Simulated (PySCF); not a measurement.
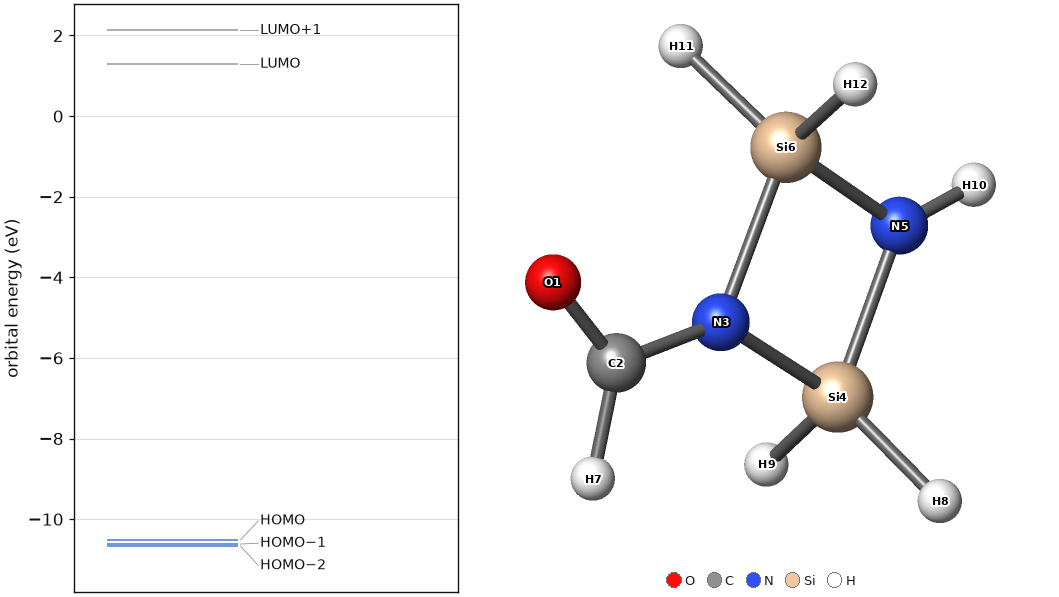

CH₆N₂OSi₂, SMILES O=CN1[SiH2]N[SiH2]1. Kohn-Sham orbital energies near the frontier, LC-wPBE/def2-SVPD, PySCF, at a PBE0-D3(BJ)/def2-SVP geometry (no frequency check), isolated molecule; empty levels in grey, levels within 0.03 eV side by side.

> Where do the frontier orbitals lie?

HOMO at −10.51 eV, LUMO at 1.29 eV, 11.80 eV apart.

> How far below the HOMO does the next level lie?

0.10 eV.

> List the levels with the atoms that carry most of them (a dash for levels above zero or within 0.03 eV of another, where shares mean little).

```
orbital  energy (eV)                Löwdin shares
 LUMO+1         2.13                            –
   LUMO         1.29                            –
   HOMO       −10.51     O1 68 %, C2 14 %, H7 7 %
 HOMO−1       −10.62  N5 44 %, Si6 13 %, Si4 12 %
 HOMO−2       −10.66    N3 42 %, O1 25 %, N5 12 %
```

Note: one conformer of a flexible molecule; empty levels above zero depend strongly on the basis.

Cost: the TDDFT LC-wPBE/def2-SVPD run behind this (12 atoms in its input) took 3.2 min on one thread of Intel Xeon Platinum 8488C, with a peak memory of 0.83 GiB. The host was shared, so the time is rough.
